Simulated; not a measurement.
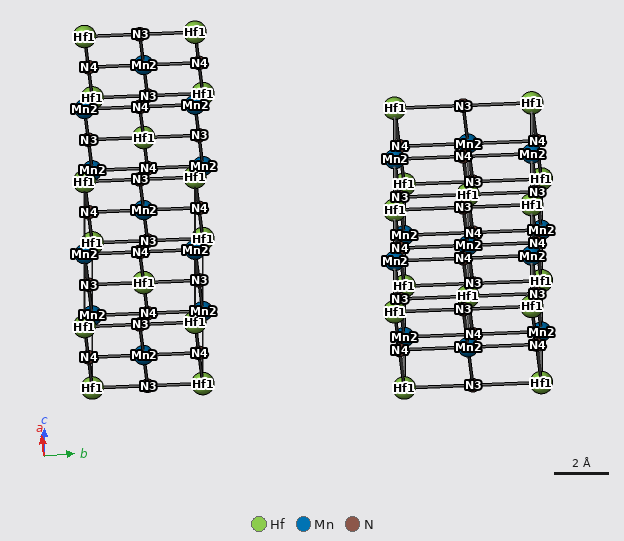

Two geometries of a crystal of HfMnN$_{2}$ (a generated structure, set up in I4/mmm) (coarse preliminary run), drawn at one scale. One is the start of a relaxation, the other its converged end. Style: ball-and-stick. Shown: the conventional cell (2 times the calculation's cell), repeated 1 × 1 × 2 with one cell outlined, from a free direction. Lengths and directions refer to the drawn axes.

Theory: DFT PBE, scalar-relativistic, plane waves, PAW. Set-up: plane-wave cutoff 420 eV; k-point mesh 6 × 6 × 6; occupations gaussian; smearing width 0.1 eV; collinear spin; cell and atoms relaxed; force threshold 0.04 eV/Å; at most 70 steps.

**Which one is relaxed?**

The left one is the relaxed one. The atoms keep their places relative to the cell (all moves are under 0.005 Å). The drawn cell changes as follows: a = b 5.145 → 4.147 Å (−19.4 %), c 4.580 → 6.526 Å (+42.5 %); the volume changes by −7.4 %. Near-neighbour distances that change, for instance: Hf1–Mn2 2.290 → 3.263 Å, Hf1–Mn2 (another image) 3.638 → 2.932 Å, Mn2–N3 2.572 → 2.073 Å, Hf1–N3 2.572 → 2.073 Å. The space group stays I4/mmm (No. 139). After 14 accepted moves (17 points after the start) the energy has fallen by 1823 meV per atom. All forces vanish by symmetry, so only the cell relaxes. Pressure: −22.38 GPa at the start and 0.12 GPa at the end. The SCF was repeated 3 times at an unchanged geometry on a basis and grid sized afresh for the cell, which shifted the energy by 64.8 meV per atom at most. The run took 2.7 min on 1 thread of Intel(R) Xeon(R) Platinum 8259CL CPU @ 2.50GHz (Skylake/Cascade Lake), on a shared host, peak memory 0.49 GiB.
